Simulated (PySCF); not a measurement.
NMR shielding calculation, with input and output: Si₂HSCl₂F₃

Si₂HSCl₂F₃, computed with GIAO WP04/pcSseg-1 NMR shielding, non-relativistic, IEF-PCM water (PySCF 2.14.0).

The geometry comes from this level: GFN2-xTB. Figures and captions count atoms from 1; the log counts them from 0 in places.

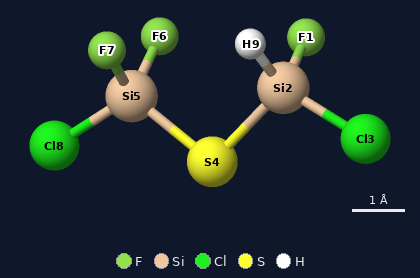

**Figure 1.** The structure as given in the input (ball-and-stick view, seen at a tilt; atoms are numbered from 1 in the order of the input). Bond lengths as drawn: Cl–Si 1.97 to 1.98 Å, F–Si 1.59 to 1.60 Å, H–Si 1.44 Å and S–Si 2.12 to 2.16 Å.

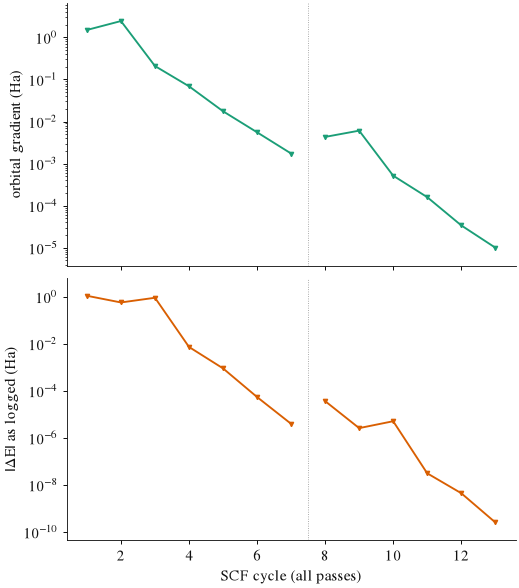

**Figure 2.** Convergence of the self-consistent field: orbital gradient and size of the energy change against the SCF cycle. The dotted line marks the change from a coarse to the final integration grid. The first 7 cycles use a coarse grid, the final grid takes over at cycle 8, and the field converges after 13 cycles in all.

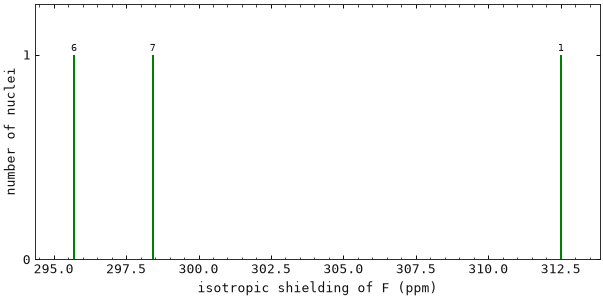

**Figure 3.** Isotropic shieldings of the fluorine nuclei in this fixed geometry, labelled by atom number; shielding grows to the right, so chemical shift grows to the left. The least shielded is F6 (295.7 ppm), the most shielded F1 (312.5 ppm).

The input and output of the run follow.

Input file:
```
{"job": {"xc": "WP04", "basis": "pcSseg-1", "solvent": "water", "kind": "nmr", "pop": false}, "charge": 0, "multiplicity": 1}
F     -1.772047     0.343136     1.117849
Si    -1.614247     0.129023    -0.463209
Cl    -3.269965    -0.708631    -1.146534
S      0.002325    -1.277467    -0.749523
Si     1.622123    -0.210338     0.103483
F      1.292554     0.255009     1.592206
F      1.714975     1.224135    -0.597748
Cl     3.329884    -1.180917     0.019316
H     -1.292039     1.432043    -0.988754
```

The first line tells a small driver script what to run in PySCF; the rest is the geometry in Å.

Launch command:
```bash
OMP_NUM_THREADS=1 python <driver script> task.json out
```

What the program printed:
```
coarse grid: 12000 points
cycle   1  E = -2221.0828438581  dE =  1.098e+00  |g| = 1.502e+00  |ddm| = 3.204e+00
cycle   2  E = -2220.5122515847  dE =  5.706e-01  |g| = 2.446e+00  |ddm| = 2.485e+00
cycle   3  E = -2221.4162931796  dE = -9.040e-01  |g| = 2.086e-01  |ddm| = 1.627e+00
cycle   4  E = -2221.4236212699  dE = -7.328e-03  |g| = 6.887e-02  |ddm| = 2.530e-01
cycle   5  E = -2221.4245205649  dE = -8.993e-04  |g| = 1.756e-02  |ddm| = 7.790e-02
cycle   6  E = -2221.4245750094  dE = -5.444e-05  |g| = 5.554e-03  |ddm| = 1.742e-02
cycle   7  E = -2221.4245789627  dE = -3.953e-06  |g| = 1.738e-03  |ddm| = 3.823e-03
final grid: 99280 points
cycle   8  E = -2221.4894061840  dE = -3.651e-05  |g| = 4.314e-03  |ddm| = 1.423e-02
cycle   9  E = -2221.4894035869  dE =  2.597e-06  |g| = 6.074e-03  |ddm| = 5.815e-03
cycle  10  E = -2221.4894086871  dE = -5.100e-06  |g| = 5.169e-04  |ddm| = 3.351e-03
cycle  11  E = -2221.4894087183  dE = -3.117e-08  |g| = 1.596e-04  |ddm| = 4.541e-04
cycle  12  E = -2221.4894087227  dE = -4.442e-09  |g| = 3.406e-05  |ddm| = 1.752e-04
cycle  13  E = -2221.4894087230  dE = -2.556e-10  |g| = 1.007e-05  |ddm| = 4.174e-05
converged SCF energy = -2221.4894087230

GIAO shielding tensors (ppm)
atom      isotropic    diamagn.    paramagn.     s11        s22        s33       span
  0 F      312.505     474.690    -162.184    266.887    315.400    355.229     88.342
  1 Si     336.148     879.782    -543.634    325.477    335.274    347.694     22.217
  2 Cl     876.385    1151.342    -274.957    747.655    874.788   1006.712    259.057
  3 S      596.248    1064.657    -468.409    504.350    536.128    748.265    243.915
  4 Si     369.803     879.878    -510.075    340.400    344.785    424.223     83.822
  5 F      295.705     474.295    -178.590    248.605    265.420    373.091    124.487
  6 F      298.421     473.982    -175.562    247.038    274.043    374.181    127.143
  7 Cl     863.531    1151.085    -287.554    767.446    770.937   1052.209    284.763
  8 H       26.500      29.382      -2.882     21.863     25.683     31.954     10.091
```

Key numbers:

```tsv
quantity	value
outcome	converged
total energy	−2221.489409 hartree
HOMO	−9.65 eV
LUMO	−2.69 eV
dipole moment	2.09 D
isotropic shielding, F	295.7 to 312.5 ppm
isotropic shielding, Si	336.1 to 369.8 ppm
isotropic shielding, Cl	863.5 to 876.4 ppm
isotropic shielding, S	596.2 ppm
isotropic shielding, H	26.5 ppm
hardware	1 CPU thread, shared host
wall time	18 s
peak memory	0.85 GiB
```

Hardware: one thread of Intel Xeon Platinum 8488C. The machine was shared with other jobs.
